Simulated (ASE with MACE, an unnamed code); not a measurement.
# Σ11 (113)[1-10] symmetric tilt boundary in Si (48 atoms): boundary energy

What is the boundary energy of this cell, counted against the bulk crystal, and how far does it hang on functional and mesh?

Calculated with the unnamed code: Kohn-Sham DFT, PBE, PAW (set soft_2), plane waves; cutoff 420 eV, fermi-dirac smearing of 0.025 eV. Cutoffs: 420 eV for PBE and PBEsol; 500 eV for r2SCAN.

**The cells**

The cell holds 48 atoms: 48 Si. Its edges and angles: a = 7.734 Å, b = 6.698 Å, c = 20.281 Å, α = 90.0°, β = 90.0°, γ = 106.8°. It derives from Si. The starting structure: Two grains of Si, one the mirror image of the other in the boundary plane, two boundaries a cell; of 6 trial joints (lateral shifts, openings, close atoms taken out) the lowest after a short relaxation with the MACE-MP-0b2 potential was kept (shift [0.5, 0.0] of the surface cell, opening 0.83 Å, one of each pair under 1.66 Å removed), then its atoms and the cell's length along the normal were relaxed with that potential. Lattice constants are starting values near those of PBE.

The bulk reference is Si8 in a cell of 8 atoms, 20.447 Å³ an atom.

The input of the single point on the relaxed cell:

```yaml
crystal:
  lattice:
    - [7.73433, 0.0, 0.0]
    - [-1.93358, 6.41297, 0.0]
    - [0.0, 0.0, 20.28098]
  atoms:
    - { symbol: Si, position: [0.1376, 0.54919, 0.01169] }
    - { symbol: Si, position: [0.04623, 0.18513, 0.03187] }
    - { symbol: Si, position: [0.27335, 0.09384, 0.09425] }
    - { symbol: Si, position: [0.18252, 0.73028, 0.11462] }
    [... 42 atom lines left out ...]
    - { symbol: Si, position: [0.06741, 0.26941, 0.53187] }
    - { symbol: Si, position: [0.97603, 0.90536, 0.51169] }
kpoints:
  mp_grid: { grid: [4, 5, 1] }
hamiltonian:
  xc: pbe
scf:
  occupations: { method: fermi_dirac, width: 0.025 }
output:
  forces: true
  stress: true
  populations: true
  dos:
    method: { smearing: { sigma: 0.08 } }
    de: 0.1
    projected:
      site_lists:
        Si: [Si]
        lower_grain: [... 24 sites ...]
        upper_grain: [... 24 sites ...]
  eigenvalues: true
  write_density: true
  write_potential: true
  volumetric_format: npy
```

```
                                             cell  formula                    k-mesh  relaxation steps  gain on relaxing (eV)  free energy, PBE (eV)  time of its runs on this page
Sigma11 (113)[1-10] symmetric tilt boundary in Si     Si48  4×5×1 (relaxed on 2×3×1)                 3                   0.41             -30512.140                        3.3 min
                                          bulk Si      Si8                  10×10×10                 -                      -              -5086.481                           12 s
```

Times come from shared hosts and are rough.

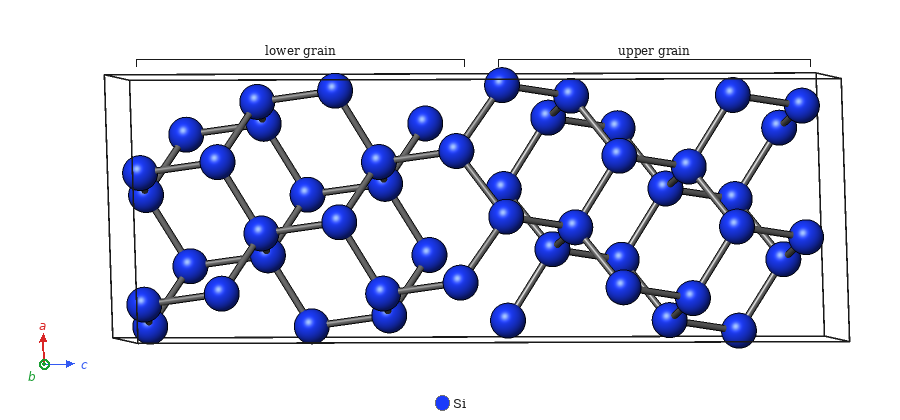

The relaxed cell.

**Boundary energy**

The excess is the cell's free energy less 6 times that of the bulk cell. It is divided by twice the area, as the cell holds two boundaries, so the value is their mean, and they need not be alike (49.60 Å²), with 1 eV/Å² = 16.022 J/m².

```
           level  k-mesh  excess (eV)  boundary energy (J/m²)  per area (meV/Å²)
             PBE   4×5×1        6.748                   1.090               68.0
PBE, denser mesh   5×6×2        6.589                   1.064               66.4
          r2SCAN   4×5×1        7.855                   1.269               79.2
          PBEsol   4×5×1        6.690                   1.080               67.4
```

Worked for the first row at PBE: (-30512.140) − 6 × (-5086.481) = 6.748 eV (from unrounded energies).

Then 6.748 / (2 × 49.60) × 16.022 = 1.090 J/m².

**Neighbours**

Bonds by pair of elements; cutoffs follow the first minimum of g(r), held within bounds set by covalent radii, and pairs that aren't listed don't count as bonded:

| pair A-B | cutoff (Å) | bonds | mean length (Å) | spread (Å) | shortest (Å) | B about A | A about B |
| --- | --- | --- | --- | --- | --- | --- | --- |
| Si-Si | 2.68 | 92 | 2.38 | 0.009 | 2.36 | 3.83 | 3.83 |

How many atoms have how many bonded neighbours:

| element | mean | 3 | 4 |
| --- | --- | --- | --- |
| Si | 3.83 | 8 | 40 |

**Findings**

At PBE the boundary energy is 1.09 J/m². At the same geometries the levels give 1.08 (PBEsol) to 1.27 J/m² (r2SCAN) and the denser mesh moves it by -0.03 J/m². Relaxing the atoms lowered it by 0.066 J/m² from the start (on the 2×3×1 mesh of the relaxation), and the farthest atom moved 0.15 Å. By these cutoffs 8 of 48 Si atoms differ from the commonest count of 4.

Limits: The cell edges were held, so the lattice is the typed one for every functional, and the length along the normal is the one that the machine-learned potential gave. Cell and bulk are sampled on unlike meshes, and the error grows with the number of atoms subtracted. The joint was picked among a few trials by a machine-learned potential, and a lower one may exist. In some runs the program notes that positions were snapped to a detected symmetry.

Wall times in the study that this comes from, which may hold more runs than are used here (unnamed code, Si), all on 4 threads of Intel Xeon Platinum 8488C (Sapphire Rapids), shared host:

| run | level | atoms | k-mesh | cutoff | runs | wall time |
| --- | --- | --- | --- | --- | --- | --- |
| SCF | PBE | 48 | 2×3×1 | 420 eV | 1 | 13 s |
| relaxation of atoms | PBE | 48 | 2×3×1 | 420 eV | 1 | 33 s |
| SCF and DOS | PBE | 48 | 4×5×1 | 420 eV | 1 | 44 s |
| SCF | PBE | 8 | 10×10×10 | 420 eV | 2 | 2.4 to 3.5 s each |
| SCF | PBE | 48 | 5×6×2 | 420 eV | 1 | 50 s |
| SCF | r2SCAN | 48 | 4×5×1 | 500 eV | 1 | 40 s |
| SCF | r2SCAN | 8 | 10×10×10 | 500 eV | 1 | 4 s |
| SCF | PBEsol | 48 | 4×5×1 | 420 eV | 1 | 20 s |
| SCF | PBEsol | 8 | 10×10×10 | 420 eV | 1 | 2.5 s |

[Logs are printed without paths, hosts, clocks, repeated set-up lines and the standing remarks that a program may print on its own settings, such as how far it seeks lower states.]

[Hosts, paths, dates, database ids (printed as entryN), source tags and the programs' standing remarks are cut or masked in the printed files.]
